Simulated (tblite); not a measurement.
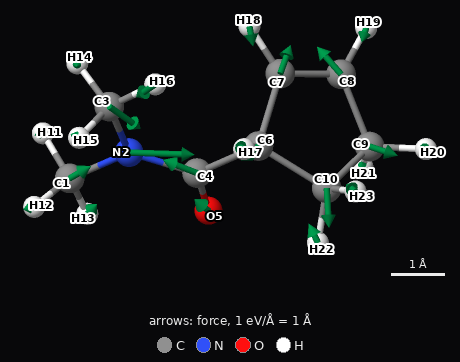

Starting geometry of C8H13NO with the computed forces as green arrows. Style: ball-and-stick. Shown at a tilt.

All numbers below come from GFN2-xTB geometry optimisation, gas phase (tblite). 

Question: Is this structure relaxed? If not, where do the atoms go?

Answer: It isn't relaxed: the largest force vector, on N2, is 1.25 eV/Å. The final displacements have little in common with the starting forces (cosine between the two patterns 0.25). Over 58 geometry steps the energy falls by 13.1 kJ/mol. O5 moves most after the best rigid fit: 0.15 Å. Largest moves by element: O 0.15 Å, H 0.14 Å, C 0.08 Å, N 0.06 Å. Near-neighbour distances that change, for instance: N2–C4 1.392 → 1.356 Å, N2–C3 1.473 → 1.441 Å, C3–H16 1.101 → 1.084 Å, C4–C6 1.548 → 1.533 Å. Among the angles between lasting bonds that change: C6–C10–H22 113.8° → 110.6°, C10–C6–H17 108.2° → 111.3°, N2–C1–H13 111.2° → 108.2°.

Timing: the GFN2-xTB geometry optimisation behind this (23 atoms in its input) took 0.51 s of wall time on one thread of Arm Neoverse V1, with a peak memory of 0.18 GiB. The host was shared, so the time is rough.
